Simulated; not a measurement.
# P on Ni(100): the work function

The potential energy of an electron, averaged over planes parallel to the surface, for a clean slab of Ni(100) and one with P on its upper face (PBE). Zero is each slab's Fermi level.

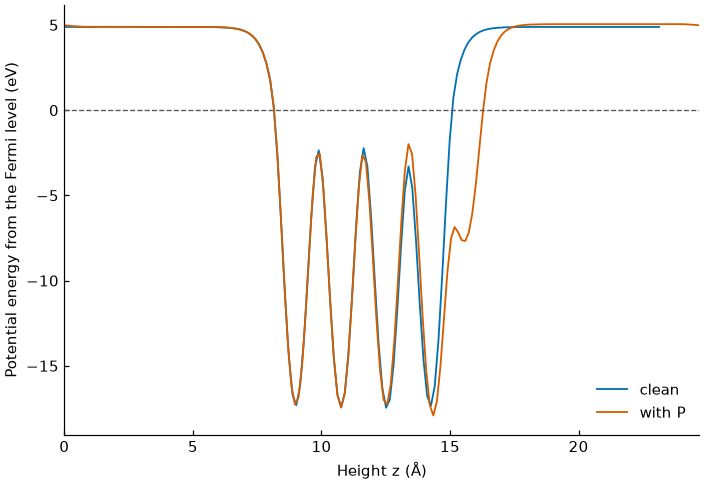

There is one P atom to 12.4 Å² of surface. P raises the work function of the covered face from 4.88 to 5.05 eV; the bare lower face of the same slab stays at 4.89 eV. A rise means that the layer carries a dipole with its negative end outwards, of 0.01 e Å for each adsorbate. The slopes at the cell's edges are the counter-step of the dipole correction.

Values given without a source come from calculations.

What the underlying runs cost (PBE, spin-polarised, cutoff 420 eV), all on 4 threads of Arm Neoverse V2, shared host:

| run | formula | atoms | k-mesh | wall time |
| --- | --- | --- | --- | --- |
| relaxation of atoms | Ni | 4 | 12×12×1 | 40 s |
| relaxation of atoms and DOS | Ni8P | 18 | 6×6×1 | 9.5 min |
